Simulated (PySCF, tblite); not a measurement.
# C5H9AlOS: geometry, infrared bands and NMR shifts

What infrared bands and NMR shifts should C5H9AlOS (`C[O][AlH][C@@H]1CC=CS1`) show?

Programs: tblite 0.8.0 and PySCF 2.14.0, with density-fitted response routines of our own. Each step states its level of theory. These are calculated values for one molecule in the gas phase, unless marked as measured. Atoms are numbered from 0 throughout.

### 1 Starting geometry

17 atoms, charge 0, multiplicity 1; geometry from: force field or distance geometry start.

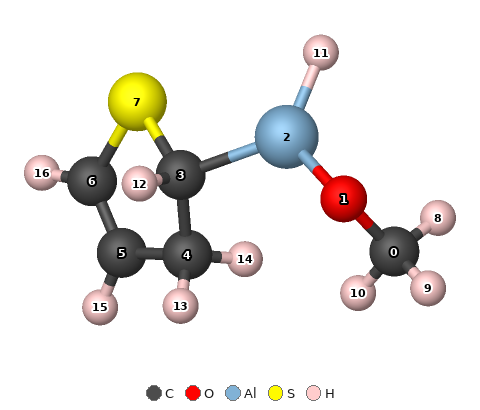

The starting geometry (carbon dark grey, oxygen red, aluminium light blue, sulfur yellow, hydrogen pink), atoms numbered.

### 2 Geometry optimisation with GFN2-xTB

The job: settings as JSON, then the geometry in Å.

```
{"job": {"kind": "relax", "xc": "GFN2-xTB", "basis": "xTB"}, "charge": 0, "multiplicity": 1}
C      3.078300     0.063300     0.190200
O      2.478700     0.947000    -0.745700
Al     0.914200     0.203900    -1.369500
C     -0.812400     0.551600    -0.409900
C     -0.789700     0.042300     1.052900
C     -2.198500    -0.314200     1.375500
C     -2.984000    -0.492100     0.328600
S     -2.187300    -0.280100    -1.249100
H      3.330800    -0.912500    -0.278900
H      4.011400     0.517200     0.557700
H      2.409000    -0.084800     1.074700
H      0.916800    -0.720500    -2.672200
H     -1.008100     1.640200    -0.401300
H     -0.411100     0.834900     1.726900
H     -0.164300    -0.858500     1.154200
H     -2.548300    -0.421900     2.411000
H     -4.042500    -0.703900     0.438400
```

The run is started by

```
> OMP_NUM_THREADS=1 python probes_run.py task.json out
```

This one command runs all jobs of the session in turn.

The program printed:

```text
step      E/eV     max force
  0    -643.70797    2.597
  1    -643.89753    1.955
  2    -644.03038    2.184
  3    -644.09986    0.709
  4    -644.12987    0.490
  5    -644.18814    0.566
  6    -644.21124    0.558
  7    -644.25636    0.372
  8    -644.27515    0.369
  9    -644.30713    0.594
 10    -644.33307    0.627
 11    -644.37571    0.553
 12    -644.43904    0.665
 13    -644.51043    0.741
 14    -644.57665    0.694
 15    -644.62195    0.752
 16    -644.64862    0.510
 17    -644.67599    0.390
 18    -644.70805    0.438
 19    -644.72649    0.431
 20    -644.74472    0.324
 21    -644.75696    0.243
 22    -644.76625    0.193
 23    -644.77211    0.199
 24    -644.77560    0.146
 25    -644.77736    0.092
 26    -644.77842    0.087
 27    -644.77938    0.077
 28    -644.78045    0.071
 29    -644.78121    0.061
 30    -644.78205    0.062
 31    -644.78321    0.074
 32    -644.78484    0.107
 33    -644.78680    0.104
 34    -644.78884    0.120
 35    -644.79085    0.121
 36    -644.79303    0.115
 37    -644.79567    0.125
 38    -644.79876    0.126
 39    -644.80188    0.123
 40    -644.80479    0.128
 41    -644.80785    0.166
 42    -644.81094    0.181
 43    -644.81384    0.129
 44    -644.81673    0.115
 45    -644.81983    0.109
 46    -644.82324    0.115
 47    -644.82652    0.131
 48    -644.82923    0.129
 49    -644.83192    0.107
 50    -644.83525    0.130
 51    -644.83623    0.217
 52    -644.84021    0.189
 53    -644.84169    0.122
 54    -644.84308    0.065
 55    -644.84412    0.074
 56    -644.84617    0.096
 57    -644.84818    0.107
 58    -644.85039    0.109
 59    -644.85265    0.121
 60    -644.85512    0.139
 61    -644.85760    0.139
 62    -644.85955    0.101
 63    -644.86109    0.134
 64    -644.86254    0.125
 65    -644.86460    0.119
 66    -644.86677    0.124
 67    -644.86796    0.071
 68    -644.86864    0.061
 69    -644.86917    0.065
 70    -644.86966    0.066
 71    -644.87001    0.047
 72    -644.87021    0.033
 73    -644.87034    0.029
 74    -644.87046    0.033
 75    -644.87060    0.037
 76    -644.87077    0.043
 77    -644.87098    0.044
 78    -644.87117    0.033
 79    -644.87133    0.026
 80    -644.87148    0.028
 81    -644.87165    0.034
 82    -644.87186    0.038
 83    -644.87209    0.032
 84    -644.87229    0.033
 85    -644.87249    0.042
 86    -644.87276    0.053
 87    -644.87318    0.074
 88    -644.87388    0.078
 89    -644.87493    0.076
 90    -644.87650    0.098
 91    -644.87892    0.110
 92    -644.88290    0.208
 93    -644.88643    0.233
 94    -644.88365    0.334
 95    -644.89130    0.120
 96    -644.89182    0.165
 97    -644.89281    0.086
 98    -644.89414    0.073
 99    -644.89478    0.067
100    -644.89637    0.065
101    -644.89731    0.061
102    -644.89817    0.069
103    -644.89892    0.066
104    -644.89971    0.076
105    -644.90080    0.115
106    -644.90229    0.103
107    -644.90367    0.123
108    -644.90458    0.062
109    -644.90518    0.051
110    -644.90572    0.073
111    -644.90639    0.077
112    -644.90712    0.079
113    -644.90790    0.064
114    -644.90891    0.073
115    -644.91025    0.090
116    -644.91158    0.085
117    -644.91258    0.068
118    -644.91327    0.073
119    -644.91397    0.095
120    -644.91480    0.082
121    -644.91623    0.078
122    -644.91712    0.070
123    -644.91853    0.084
124    -644.92010    0.108
125    -644.92159    0.082
126    -644.92287    0.079
127    -644.92393    0.081
128    -644.92541    0.100
129    -644.92737    0.105
130    -644.92984    0.111
131    -644.93180    0.114
132    -644.93394    0.121
133    -644.93619    0.118
134    -644.93886    0.168
135    -644.94222    0.151
136    -644.94499    0.128
137    -644.94721    0.102
138    -644.94890    0.122
139    -644.95107    0.144
140    -644.95240    0.100
141    -644.95327    0.085
142    -644.95401    0.089
143    -644.95485    0.069
144    -644.95562    0.050
145    -644.95627    0.057
146    -644.95710    0.084
147    -644.95869    0.127
148    -644.95913    0.240
149    -644.96353    0.168
150    -644.96775    0.114
151    -644.96836    0.304
152    -644.97570    0.212
153    -644.98025    0.183
154    -644.98200    0.452
155    -644.98925    0.138
156    -644.99504    0.147
157    -645.00398    0.332
158    -645.01191    0.197
159    -645.02231    0.438
160    -645.01391    0.668
161    -645.03248    0.327
162    -645.03882    0.231
163    -645.04481    0.194
164    -645.04814    0.181
165    -645.05175    0.182
166    -645.05288    0.102
167    -645.05391    0.090
168    -645.05469    0.096
169    -645.05588    0.109
170    -645.05678    0.069
171    -645.05725    0.045
172    -645.05756    0.048
173    -645.05777    0.031
174    -645.05795    0.028
175    -645.05808    0.026
176    -645.05813    0.016
177    -645.05816    0.013
178    -645.05819    0.015
179    -645.05820    0.013
180    -645.05821    0.009
```

Step by step: (not every step is listed)

```csv
step,energy from step 0 (eV),largest force (eV/Å)
0,0.0000,2.5969
1,-0.1896,1.9550
2,-0.3224,2.1844
3,-0.3919,0.7085
4,-0.4219,0.4903
5,-0.4802,0.5660
6,-0.5033,0.5582
7,-0.5484,0.3717
8,-0.5672,0.3690
24,-1.0676,0.1458
40,-1.0968,0.1279
56,-1.1382,0.0964
72,-1.1622,0.0334
88,-1.1659,0.0784
104,-1.1917,0.0764
120,-1.2068,0.0816
136,-1.2370,0.1275
152,-1.2677,0.2120
168,-1.3467,0.0962
175,-1.3501,0.0255
176,-1.3502,0.0157
177,-1.3502,0.0131
178,-1.3502,0.0146
179,-1.3502,0.0127
180,-1.3502,0.0086
```

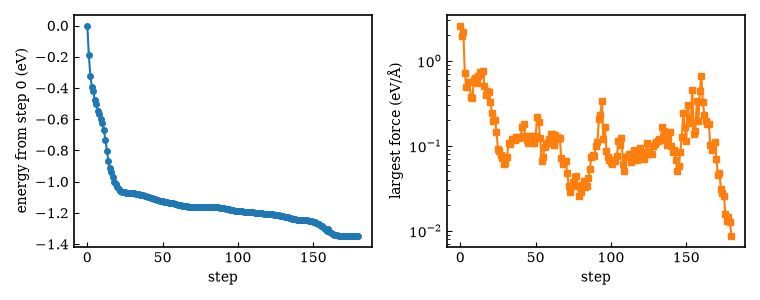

Energy and largest force along the relaxation.

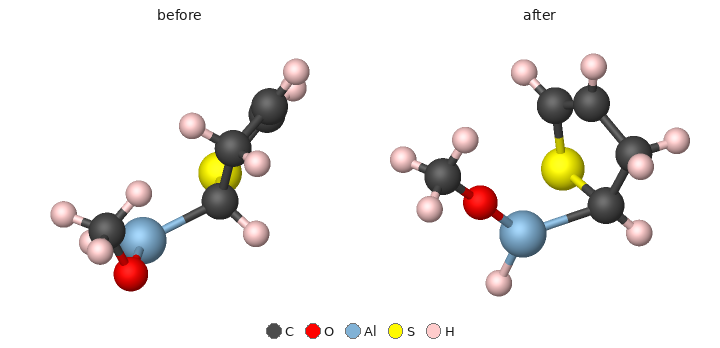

The geometry before (left) and after (right).

Close pairs (by a distance rule), those that changed most:

```csv
bond,before (Å),after (Å),change (Å)
Al2–S7,3.141,2.463,-0.678
O1–Al2,1.841,1.643,-0.197
C3–S7,1.813,1.899,+0.086
Al2–H11,1.597,1.518,-0.080
C0–H10,1.119,1.092,-0.027
C0–O1,1.420,1.397,-0.023
C3–C4,1.549,1.527,-0.022
C6–S7,1.780,1.759,-0.022
```

The end geometry stands in the next job.

### 3 Harmonic vibrations with GFN2-xTB

The job: settings as JSON, then the geometry in Å.

```
{"job": {"kind": "ir", "xc": "GFN2-xTB", "basis": "xTB"}, "charge": 0, "multiplicity": 1}
C      2.671664    -0.942277     0.193029
O      1.696008    -0.162841    -0.432976
Al     0.561853     0.736464    -1.211401
C     -1.118979     1.367353    -0.286877
C     -1.412651     1.059826     1.179586
C     -1.282069    -0.426225     1.325087
C     -1.441222    -1.126547     0.211744
S     -1.731589    -0.162486    -1.230066
H      2.777737    -1.896211    -0.327838
H      3.631665    -0.420837     0.174448
H      2.389584    -1.133626     1.230671
H      0.715431     1.043247    -2.689623
H     -1.716255     2.202718    -0.659485
H     -2.428700     1.357401     1.477754
H     -0.706700     1.588082     1.825008
H     -1.147687    -0.875965     2.295794
H     -1.465087    -2.196045     0.108515
```

The program printed:

```text
mode    cm-1     km/mol
  1     -38.1      0.01
  2      52.2      0.44
  3      62.7      0.13
  4     107.2      0.17
  5     170.3      3.10
  6     187.4      0.86
  7     233.8     10.75
  8     280.8     41.97
  9     371.1      3.37
 10     409.9    119.42
 11     490.5     31.81
 12     502.4     19.13
 13     577.0     88.25
 14     598.0      5.19
 15     668.2     22.02
 16     715.9     16.90
 17     745.7    152.17
 18     789.9      8.45
 19     836.4      0.25
 20     935.9     10.33
 21     965.1      3.06
 22    1026.9      2.83
 23    1050.3      3.51
 24    1094.3      1.96
 25    1130.0      5.88
 26    1141.4      0.28
 27    1142.1      0.14
 28    1171.6      5.38
 29    1221.1    230.00
 30    1234.5     26.85
 31    1291.0      3.37
 32    1417.8      0.84
 33    1460.1      1.29
 34    1479.5      2.33
 35    1482.4      3.14
 36    1645.4     11.90
 37    1916.4    220.18
 38    2864.5     51.48
 39    2941.2     29.73
 40    2957.4     38.24
 41    2958.3     17.34
 42    2962.1     33.43
 43    2973.5     40.34
 44    3089.5     15.99
 45    3129.0     12.44
```

Which atoms move in the most intense modes:

```csv
cm⁻¹,km/mol,atoms
281,42.0,"Al2 39 %, S7 18 %"
410,119.4,H11 71 %
577,88.2,"H11 64 %, C3 14 %"
746,152.2,"Al2 41 %, H11 18 %, C3 15 %, C0 14 %"
1221,230.0,"O1 61 %, C0 32 %"
1916,220.2,H11 96 %
2864,51.5,H13 91 %
2974,40.3,"H8 48 %, H10 32 %, H9 18 %"
```

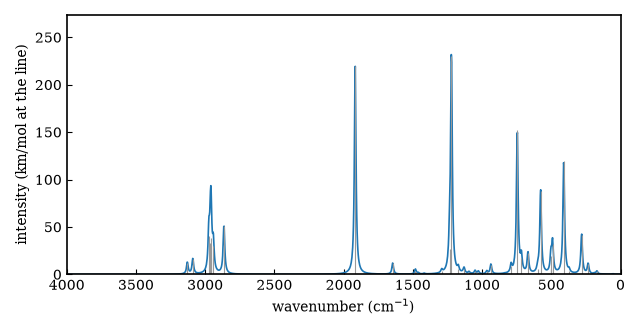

The infrared spectrum from these modes, unscaled. Lines are broadened to a width of 14 cm⁻¹ (Lorentzian).

### 4 Nuclear shieldings: PBE0/pcSseg-1

The job, as its differences from that of step 3:

```diff
@@ -1,2 +1,2 @@
-{"job": {"kind": "ir", "xc": "GFN2-xTB", "basis": "xTB"}, "charge": 0, "multiplicity": 1}
+{"job": {"kind": "nmr", "xc": "PBE0", "basis": "pcSseg-1"}, "charge": 0, "multiplicity": 1}
 C      2.671664    -0.942277     0.193029
```

With the program's defaults for keys left out, this is: GIAO PBE0/pcSseg-1 NMR shielding, non-relativistic, gas phase.

The program printed:

```text
coarse grid: 15344 points
cycle   1  E = -910.9952247420  dE =  1.078e+00  |g| = 7.733e-01  |ddm| = 3.866e+00
cycle   2  E = -910.7573054016  dE =  2.379e-01  |g| = 1.340e+00  |ddm| = 1.687e+00
cycle   3  E = -911.1086838092  dE = -3.514e-01  |g| = 1.062e-01  |ddm| = 1.241e+00
cycle   4  E = -911.1107203457  dE = -2.037e-03  |g| = 4.864e-02  |ddm| = 1.406e-01
cycle   5  E = -911.1112657322  dE = -5.454e-04  |g| = 1.589e-02  |ddm| = 5.732e-02
cycle   6  E = -911.1113268184  dE = -6.109e-05  |g| = 3.934e-03  |ddm| = 1.826e-02
cycle   7  E = -911.1113303682  dE = -3.550e-06  |g| = 7.362e-04  |ddm| = 4.029e-03
final grid: 139232 points
cycle   8  E = -911.1723453336  dE = -2.152e-05  |g| = 1.260e-02  |ddm| = 2.773e-02
cycle   9  E = -911.1723015062  dE =  4.383e-05  |g| = 1.904e-02  |ddm| = 2.388e-02
cycle  10  E = -911.1723783614  dE = -7.686e-05  |g| = 1.717e-03  |ddm| = 1.596e-02
cycle  11  E = -911.1723790823  dE = -7.210e-07  |g| = 3.732e-04  |ddm| = 1.783e-03
cycle  12  E = -911.1723791137  dE = -3.137e-08  |g| = 1.366e-04  |ddm| = 4.147e-04
cycle  13  E = -911.1723791177  dE = -4.038e-09  |g| = 3.981e-05  |ddm| = 1.367e-04
cycle  14  E = -911.1723791182  dE = -4.052e-10  |g| = 1.374e-05  |ddm| = 6.547e-05
converged SCF energy = -911.1723791182

GIAO shielding tensors (ppm)
atom      isotropic    diamagn.    paramagn.     s11        s22        s33       span
  0 C      131.733     239.508    -107.775    104.333    106.177    184.691     80.358
  1 O      342.968     401.056     -58.089    300.908    332.186    395.808     94.900
  2 Al     489.775     794.912    -305.138    396.709    480.424    592.192    195.483
  3 C      142.124     256.474    -114.350     81.666    170.902    173.803     92.137
  4 C      144.063     246.483    -102.420    120.310    154.039    157.841     37.530
  5 C       46.766     254.118    -207.352    -54.751     59.892    135.156    189.907
  6 C       57.074     259.266    -202.192    -43.159     81.517    132.863    176.021
  7 S      527.153    1057.859    -530.706    305.990    403.770    871.698    565.707
  8 H       27.736      27.637       0.099     23.433     25.036     34.739     11.307
  9 H       27.571      26.592       0.978     22.824     25.142     34.746     11.922
 10 H       27.745      29.307      -1.562     22.647     26.244     34.343     11.696
 11 H       28.083      29.368      -1.284     23.499     26.150     34.600     11.101
 12 H       28.734      31.762      -3.029     23.787     27.204     35.209     11.422
 13 H       28.474      28.615      -0.141     23.745     25.890     35.787     12.042
 14 H       28.558      30.032      -1.474     24.530     26.019     35.124     10.594
 15 H       25.468      31.174      -5.707     23.754     24.441     28.208      4.455
 16 H       25.891      32.024      -6.133     23.512     25.395     28.767      5.255
```

Run time: 66 s. Hardware: 1 thread of Arm Neoverse N1, shared host; peak memory 0.86 GiB.

Shifts follow as δ = σ(reference) − σ, with reference shieldings (ppm) from runs at the same level and on the same kind of geometry: 1H TMS 31.72, 13C TMS 186.9, 17O H2O 336.1, 33S CS2 504, 27Al AlH4- 490.0. The references are single molecules in the gas phase, so shifts against H2O, NH3, PH3, H3PO4 or CFCl3 are not on the usual liquid scales and can be off by tens of ppm. Shifts against hydride references such as AlH4− lie on their own scale. Atoms listed in one row are averaged.

```csv
atoms,environment,σ (ppm),δ (ppm)
C5,alkene CH,46.8,140.2
C6,alkene CH,57.1,129.9
C0,methyl carbon bonded to O,131.7,55.2
C3,sp3 CH bonded to Al and S,142.1,44.8
C4,allylic sp3 CH2,144.1,42.9
H15,hydrogen on an alkene CH,25.47,6.25
H16,hydrogen on an alkene CH,25.89,5.83
"H8, H9, H10",hydrogen on a methyl carbon bonded to O,27.68,4.03
H11,,28.08,3.63
H13,hydrogen on an allylic sp3 CH2,28.47,3.24
H14,hydrogen on an allylic sp3 CH2,28.56,3.16
H12,hydrogen on an sp3 CH bonded to Al and S,28.73,2.98
O1,"oxygen bonded to C, Al",343.0,-6.9
Al2,,489.8,0.2
S7,,527,-23
```

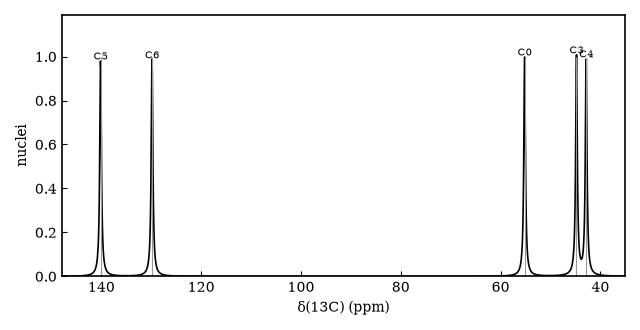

13C lines at the computed shifts, without couplings. Lines are broadened to a width of 0.39 ppm (Lorentzian).

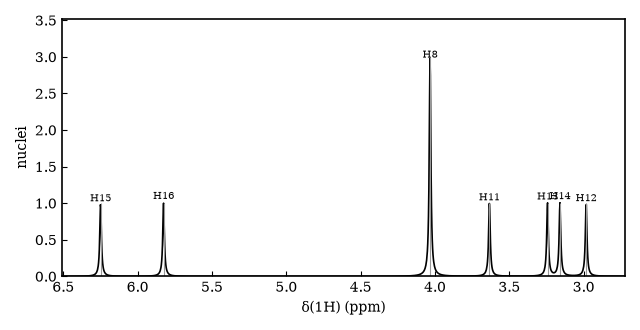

1H lines at the computed shifts, without couplings. Lines are broadened to a width of 0.01 ppm (Lorentzian).

The run also stored atomic charges by several schemes (e):

```csv
atoms,Mulliken,IAO,Hirshfeld,ESP fit
C0,0.04,-0.18,-0.03,-0.33
O1,-0.76,-0.66,-0.31,-0.24
Al2,1.04,0.89,0.43,0.57
C3,-0.61,-0.51,-0.16,-0.30
C4,-0.08,-0.26,-0.07,-0.07
C5,-0.13,-0.15,-0.04,-0.11
C6,-0.23,-0.27,-0.06,-0.25
S7,0.02,0.18,0.07,-0.04
```

Hirshfeld charges:

C0 -0.03; O1 -0.31; Al2 0.43; C3 -0.16; C4 -0.07; C5 -0.04; C6 -0.06; S7 0.07; H8 0.04; H9 0.04; H10 0.04; H11 -0.18; H12 0.04; H13 0.04; H14 0.05; H15 0.06; H16 0.06

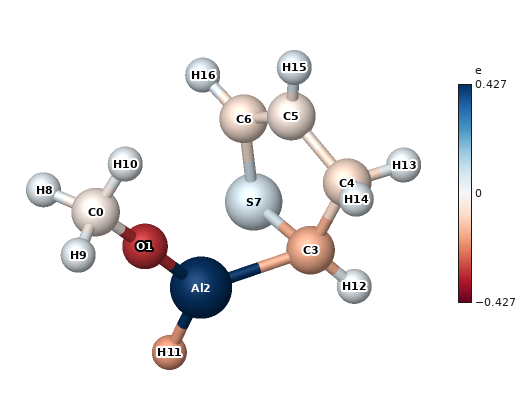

Hirshfeld charges, as colours on the atoms.

Mayer bond orders: C0–O1 0.90, O1–Al2 0.93, Al2–C3 0.68, C3–C4 0.98, C4–C5 1.02, C5–C6 1.83, C6–S7 1.00, S7–C3 0.87.

Ring of atoms C3, C4, C5, C6, S7: NICS(0) -5.6, NICS(1) -3.2, NICS(1)zz -5.0 ppm (means of both faces).

The two faces differ (NICS(1)zz -1.8 and -8.3 ppm).

### 5 Outcome

| quantity | value |
| --- | --- |
| strongest single infrared mode (GFN2-xTB) | 1221 cm⁻¹, 230 km/mol |
| zero-point energy (GFN2-xTB) | 77.9 kcal/mol |
| 13C shifts against TMS (PBE0/pcSseg-1) | 140.2, 129.9, 55.2, 44.8, 42.9 ppm |
| 1H shifts against TMS (PBE0/pcSseg-1, means over atoms taken as alike) | 6.25, 5.83, 4.03, 3.63, 3.24, 3.16, 2.98 ppm |
| 17O shifts against H2O (PBE0/pcSseg-1) | -6.9 ppm |
| 27Al shifts against AlH4- (PBE0/pcSseg-1) | 0.2 ppm |
| 33S shifts against CS2 (PBE0/pcSseg-1) | -23 ppm |

In words: Over 180 steps the energy fell by 1.350 eV; of the close pairs, Al2–S7 changed most, 3.141 to 2.463 Å. The lowest mode is imaginary (38i cm⁻¹), so the xTB geometry is not a minimum. The strongest single mode, at 1221 cm⁻¹, moves mainly O1 and C0. GFN2-xTB is a fitted tight-binding method: band positions and strengths are rough. Its intensities can rank the bands wrongly. At PBE0/pcSseg-1: The largest span, 566 ppm, is at S7, where the paramagnetic term is -531 ppm.
